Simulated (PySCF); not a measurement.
## CHF2: single-point calculation

- system: CHF2, multiplicity 4
- method: RPA (r2SCAN)/6-311G(2df,2pd), UKS (PySCF 2.14.0)

The geometry is that of the parent species in another charge or spin state. The geometry comes from this level: PBE0-D4/def2-TZVP.

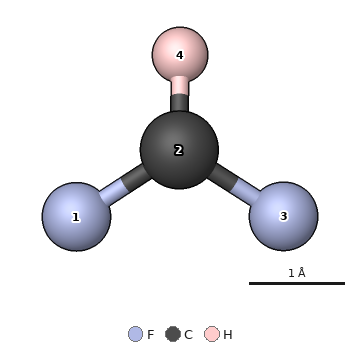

*The input geometry (ball-and-stick view, seen on its broad side; atoms are numbered from 1 in the order of the input).*

Bond lengths as drawn: C–F 1.32 Å and C–H 1.09 Å.

## The input (input.py)
```python
from pyscf import gto, dft
from pyscf.gw.urpa import URPA

mol = gto.Mole()
mol.atom = [
    ('F', (-1.208200, 0.264600, -0.141700)),
    ('C', (0.038600, 0.063400, 0.244400)),
    ('F', (0.433100, -1.166800, -0.029600)),
    ('H', (0.736500, 0.838700, -0.073100)),
]
mol.verbose = 3
mol.basis = '6-311g(2df,2pd)'
mol.spin = 3
mol.max_memory = 1860
mol.build()

calc0 = dft.UKS(mol, xc='r2scan')
calc0.conv_tol = 1e-10
calc0.grids.level = 4
calc0.kernel()
if not calc0.converged:
    calc0 = calc0.newton().run(calc0.mo_coeff, calc0.mo_occ)

rpa = URPA(calc0, frozen=3)
rpa.kernel()
e_exx = calc0.to_hf().energy_tot(calc0.make_rdm1())
etot = e_exx + rpa.e_corr
print(f'total energy: {etot:.8f} hartree')
```

Machine: 1 thread of Intel Xeon @ 2.50GHz (Skylake/Cascade Lake), 16 GiB of memory available, shared host.

Command:
```bash
OMP_NUM_THREADS=1 python input.py
```

## The program's output
```
WARN: HOMO 0.0808657086760363 >= LUMO -0.430034650650754

WARN: HOMO -0.02321204237412 >= LUMO -0.448076658216674

WARN: HOMO 0.000836868288615733 >= LUMO -0.415533954883848

WARN: HOMO -0.011032800138544 >= LUMO -0.412779769770296

WARN: HOMO -0.012254379266011 >= LUMO -0.418503392391315

WARN: HOMO -0.0105516269293844 >= LUMO -0.415651679079108

WARN: HOMO -0.011151682402911 >= LUMO -0.415882286305607

WARN: HOMO -0.0112394264278493 >= LUMO -0.415909916802754

WARN: HOMO -0.011379788707778 >= LUMO -0.415932559965277

WARN: HOMO -0.0114264005722333 >= LUMO -0.415958313661214

WARN: HOMO -0.0114321933121779 >= LUMO -0.41597015199617

WARN: HOMO -0.0114321991760775 >= LUMO -0.415971908205911

WARN: HOMO -0.0114317457901123 >= LUMO -0.415972211460371

converged SCF energy = -237.881226243389  <S^2> = 3.7561107  2S+1 = 4.0030542
E(URPA) = -237.82158465582  E_corr = -0.947316368059535  E_hf = -236.874268287761
total energy: -237.82179778 hartree
```

## Key numbers

- outcome: converged
- total energy: −237.821798 hartree
- SCF energy: −237.881226 hartree
- correlation energy: −0.947316 hartree
- basis functions: 104
- ⟨S²⟩: 3.756
- wall time: 27 s
- peak memory: 0.6 GiB
